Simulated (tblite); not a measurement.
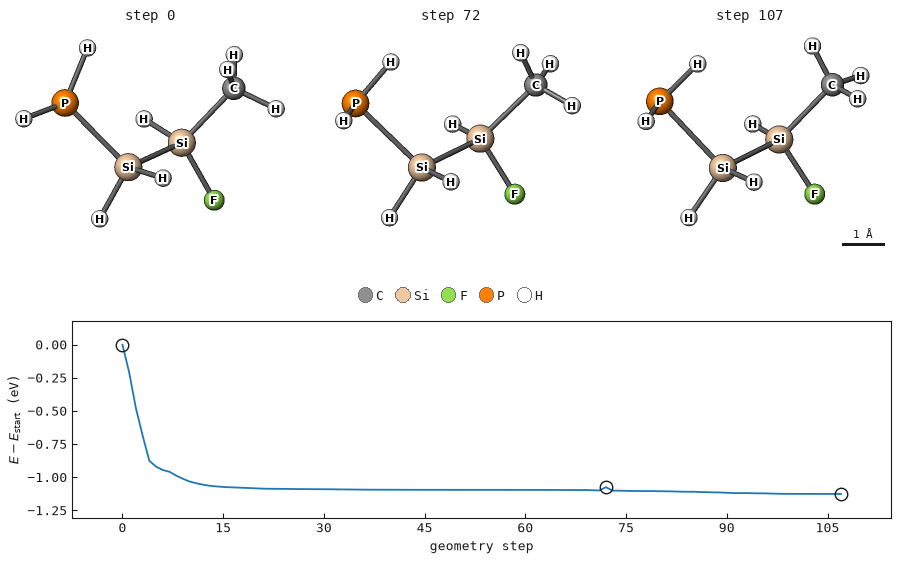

Frames of a relaxation of CH8FPSi2, marked on the history of the run. The picture is a ball-and-stick view, seen at a tilt.

Level of theory: tblite, GFN2-xTB geometry optimisation, gas phase. 

What happens along the run?

The energy falls by 1.126 eV in 107 geometry steps. The atom that moves furthest after the best rigid fit is an H atom (1.00 Å). Largest moves by element: H 1.00 Å, Si 0.15 Å, F 0.15 Å, P 0.13 Å, C 0.10 Å. Near-neighbour distances that change, for instance: Si–Si 2.227 → 2.316 Å, H–P 1.436 → 1.379 Å, P–Si 2.195 → 2.245 Å, F–Si 1.666 → 1.622 Å. Among the angles between lasting bonds that change: H–P–H 114.4° → 92.3°, Si–P–H 114.0° → 95.0°, Si–Si–H 106.3° → 118.2°. Among other motions, groups turn about C–Si by about 50°. The run took 0.67 s on 1 thread of Intel(R) Xeon(R) Platinum 8488C (shared host). From step 0 to 72: H atoms move most (0.56 Å), energy −1.075 eV. From step 72 to 107: an H atom moves most (0.55 Å), energy −0.051 eV.

```json
{"step": "0", "E − E(0), eV": "0.0000"}
{"step": "1", "E − E(0), eV": "-0.2102"}
{"step": "2", "E − E(0), eV": "-0.4792"}
{"step": "3", "E − E(0), eV": "-0.6853"}
{"step": "4", "E − E(0), eV": "-0.8754"}
{"step": "5", "E − E(0), eV": "-0.9199"}
{"step": "6", "E − E(0), eV": "-0.9452"}
{"step": "7", "E − E(0), eV": "-0.9587"}
{"step": "8", "E − E(0), eV": "-0.9877"}
{"step": "9", "E − E(0), eV": "-1.0114"}
{"step": "10", "E − E(0), eV": "-1.0324"}
{"step": "15", "E − E(0), eV": "-1.0729"}
{"step": "20", "E − E(0), eV": "-1.0839"}
{"step": "25", "E − E(0), eV": "-1.0882"}
{"step": "30", "E − E(0), eV": "-1.0902"}
{"step": "36", "E − E(0), eV": "-1.0934"}
{"step": "41", "E − E(0), eV": "-1.0943"}
{"step": "46", "E − E(0), eV": "-1.0948"}
{"step": "51", "E − E(0), eV": "-1.0949"}
{"step": "56", "E − E(0), eV": "-1.0950"}
{"step": "61", "E − E(0), eV": "-1.0952"}
{"step": "66", "E − E(0), eV": "-1.0961"}
{"step": "71", "E − E(0), eV": "-1.0997"}
{"step": "76", "E − E(0), eV": "-1.1034"}
{"step": "81", "E − E(0), eV": "-1.1060"}
{"step": "87", "E − E(0), eV": "-1.1122"}
{"step": "92", "E − E(0), eV": "-1.1199"}
{"step": "97", "E − E(0), eV": "-1.1235"}
{"step": "102", "E − E(0), eV": "-1.1255"}
{"step": "107", "E − E(0), eV": "-1.1258"}
```
